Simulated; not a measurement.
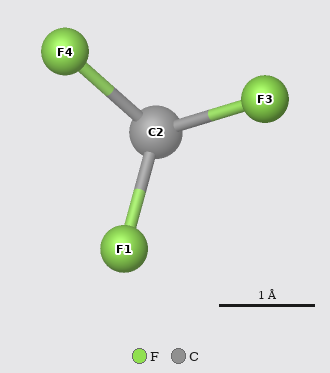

**Figure 1.** The structure (ball-and-stick view, seen on its broad side; atoms are numbered from 1 in the order of the input). Bond lengths as drawn: C–F 1.42 Å.

CF3 (charge −1): single-point calculation

CF3, charge −1, computed with MP2/def2-TZVPP, RHF.

The geometry was optimised with PBE0/def2-SVP.

### Log
```
Functional definition: HF
  name "HF"
  exchange = exact_x
  correlation = 0
838 factors; integrals over basis functions are off by at most 7.8e-4 eV
mean field evaluation 1: about -9148.7790 eV, gradient 2.9e1 eV
mean field evaluation 2: about -9148.9855 eV, gradient 2.9e1 eV
mean field evaluation 4: about -9150.7996 eV, gradient 3.0e0 eV
mean field evaluation 8: about -9150.8477 eV, gradient 6.7e-2 eV
mean field -9150.84775534 eV, -336.2874523415 hartree, gradient 3.0e-6 eV, S^2 0.000000; 0 other end points of the search recorded, 0 dependent functions left out
4 core orbitals not correlated: weight in the atoms' cores, before any rotation towards them, 1.000 or more for the frozen orbitals, at most 0.000 for the correlated occupied ones
reference -9150.84775534 eV, -336.2874523415 hartree; 13, 13 occupied and 107, 107 virtual orbitals, 838 factors
second order -24.91559103 eV of doubles, -0.00000000 eV of singles
Total energy: -9175.76334638 eV, -337.2030834236 hartree
```

The run was set up as follows.

### Input
```yaml
crystal:
  periodic: [false, false, false]
  atoms:
    - {symbol: F, position_ang: [-1.218099, 0.038645, 0.332077]}
    - {symbol: C, position_ang: [-0.067034, -0.100887, -0.486771]}
    - {symbol: F, position_ang: [0.667924, -1.031001, 0.294018]}
    - {symbol: F, position_ang: [0.617210, 1.093244, -0.139224]}
basis:
  gaussian:
    orbitals: def2-TZVPP
total_charge: -1
correlation:
  method: mp2
  frozen_orbitals: {C: 1, F: 1}
```

Launch command:
```bash
dft run input.yaml --threads 1 --pin off --max-ram 3480MiB --events-out events.jsonl --progress --plain --runs-dir runs
```

### Key numbers

```csv
quantity,value
outcome,converged
total energy,−337.203083 hartree
SCF energy,−336.287452 hartree
MP2 energy,−337.203083 hartree
correlation energy,−0.915631 hartree
basis functions,124
SCF solution under orbital rotations,stable
hardware,"1 thread of Intel Xeon @ 2.50GHz (Skylake/Cascade Lake), 12 GiB of memory available, shared host"
wall time,1.9 s
peak memory,0.18 GiB
```
